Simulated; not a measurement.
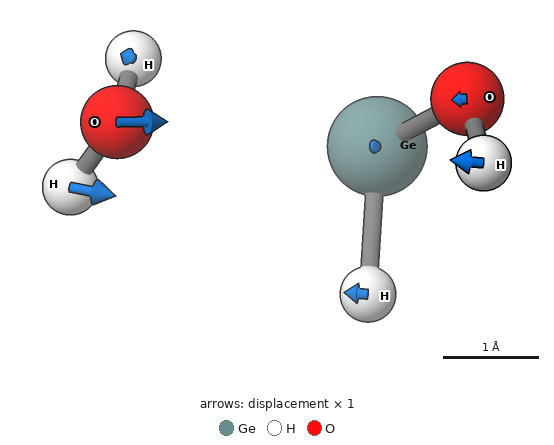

A relaxation of GeH₄O₂. The starting structure is drawn; blue arrows show the displacements, at their true length. The two geometries are superimposed by the best rigid fit.

A ball-and-stick model, seen at a tilt.

The run was meant to prepare an end point of a later path (reaction) calculation, from a guessed geometry; whether the relaxed structure still is that end point isn't judged here.

Theory: RKS BHLYP-D4/def2-SVP.

Input
```yaml
crystal:
  periodic: [false, false, false]
  atoms:
    - { symbol: Ge, position_ang: [-0.936001, -0.161685, 0.484626] }
    - { symbol: H, position_ang: [1.63461, 0.081102, 1.450096] }
    - { symbol: O, position_ang: [2.016252, -0.031242, 0.558005] }
    - { symbol: H, position_ang: [2.289154, -0.948174, 0.534317] }
    - { symbol: O, position_ang: [-1.296868, 1.332362, -0.400094] }
    - { symbol: H, position_ang: [-1.247901, 1.279559, -1.353017] }
    - { symbol: H, position_ang: [-0.769947, -1.110923, -0.796533] }
basis:
  gaussian: { orbitals: def2-SVP }
hamiltonian:
  xc: { name: BHLYP }
  dispersion: d4
relax:
  f_tol: 0.03
  max_steps: 50
```

Run as
```bash
dft run input.yaml --threads 1 --pin off --max-ram 2048MiB --backend cpu --events-out ev --progress --plain --runs-dir out
```

**Describe the change and its energy.**

The atom that moves furthest after the best rigid fit is O3 (0.58 Å). By element the largest moves are O 0.58 Å, H 0.53 Å, Ge 0.12 Å. Among the contacts that change: Ge1–O3 2.956 → 2.334 Å, H2–O3 0.977 → 0.957 Å, Ge1–O5 1.773 → 1.788 Å, Ge1–H7 1.603 → 1.611 Å. Among the angles between lasting bonds that change: H2–O3–H4 104.1° → 106.8°. The energy falls by 0.255 eV in 10 accepted moves (13 points after the start). The largest force component goes from 0.92 to 0.022 eV/Å. The line search rejected the trial steps at points 6, 7, 12 of the run, counted from 0.

Limits of the set-up: the start holds two separate molecules, 2.8 Å apart at their closest, whose relative position is a soft coordinate.

Timing: the BHLYP-D4/def2-SVP relaxation behind this (7 atoms in its input) needed 46 s of wall time on one thread of AMD EPYC 7R43 (Zen 3), with a peak memory of 0.16 GiB. The host was shared with other jobs. The program was a development build.
